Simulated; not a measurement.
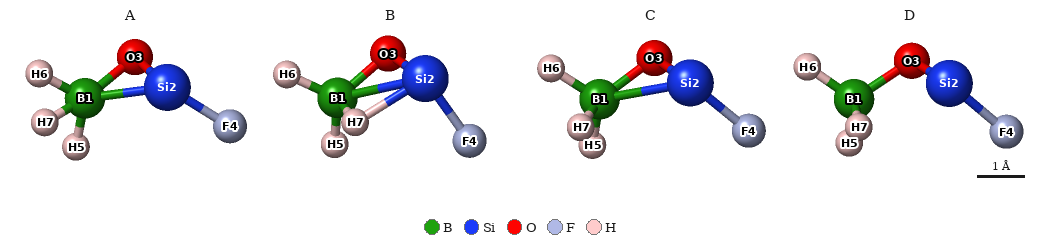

4 geometries from one relaxation of BSiH3OF (charge −1), in shuffled order. A ball-and-stick model, seen face on.

It is one of the separated reactants of a reaction.

All numbers below come from an electronic-structure code, RKS PBE-D4/def2-SVPD. Settings: force threshold 0.03 eV/Å; at most 250 steps.

Put them in the order of the run, from the start to the converged end.

Answer. A, C, D, B. They are steps 0, 3, 5, 11, at +3.978 eV, +1.024 eV, +0.204 eV relative to the last. The energy falls by 3.978 eV in 10 accepted moves (11 points after the start). Largest force component: 3.2 eV/Å at the start, 0.026 eV/Å at the end. The line search rejected the trial step at point 10 of the run. The largest move after the best rigid fit is that of H7, 1.20 Å. Largest moves by element: H 1.20 Å, F 0.54 Å, Si 0.24 Å, B 0.22 Å, O 0.18 Å. Near-neighbour distances that change, for instance: Si2–H7 2.776 → 1.792 Å, B1–Si2 1.977 → 2.241 Å, B1–H7 1.150 → 1.366 Å, Si2–F4 1.646 → 1.736 Å. Bond angles that change, for instance: Si2–B1–H7 123.0° → 53.1°, O3–B1–H7 169.5° → 102.9°, H6–B1–H7 53.4° → 101.4°.

The run behind this (7 atoms in its input) took 26 s on 2 threads of Arm Neoverse V2. Launch command: `dft run in.yaml --threads 2 --pin off --events-out ev --progress --plain --max-ram 4352MiB`. The host was shared with other jobs. The program was a development build.
